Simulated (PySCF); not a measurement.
# LiTe (charge −1): what the fields show

```yaml
atoms:
  - { symbol: Li, position_ang: [0.0000, 0.0000, -2.2675] }
  - { symbol: Te, position_ang: [0.0000, 0.0000, 0.1225] }
```

Core potentials replace the inner electrons of Te.

Level of theory: PBE0/def2-SVPD, non-relativistic Hamiltonian with scalar-relativistic core potentials where named, at a bond length of 2.390 Å in PySCF.

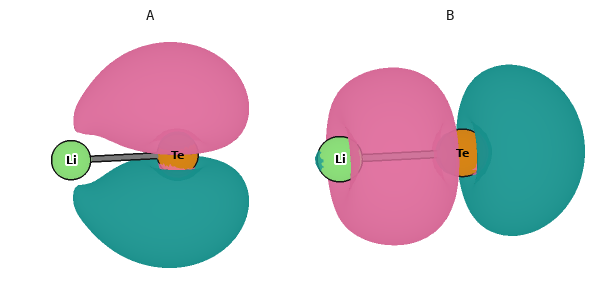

Figure 1. Two frontier orbitals, each drawn at the value that holds 80 % of its norm (teal and pink are the two phases), in no order; of a degenerate pair one member is drawn.

Name the orbitals and rank them from lowest to highest energy.

Answer. Orbital B: σ, occupied, −0.64 eV; mainly on Te (85 %).
Orbital A: π, occupied, 0.03 eV; mainly on Te (90 %).

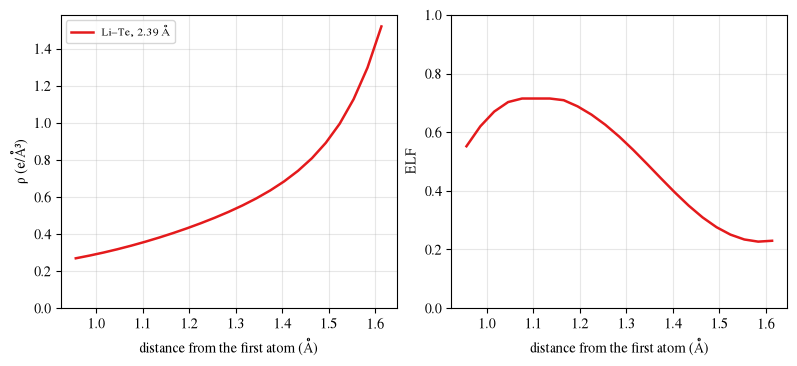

Figure 2. Electron density and electron localisation function along straight lines between neighbouring atoms. The curves leave out the atomic cores.

What can be read from the curves?

Answer. Li–Te (2.39 Å): the density is about 0.43 e/Å³ at the midpoint; the ELF peaks at about 0.70 in the valence shell of Te, 1.3 Å from its nucleus, and is about 0.70 at the midpoint.
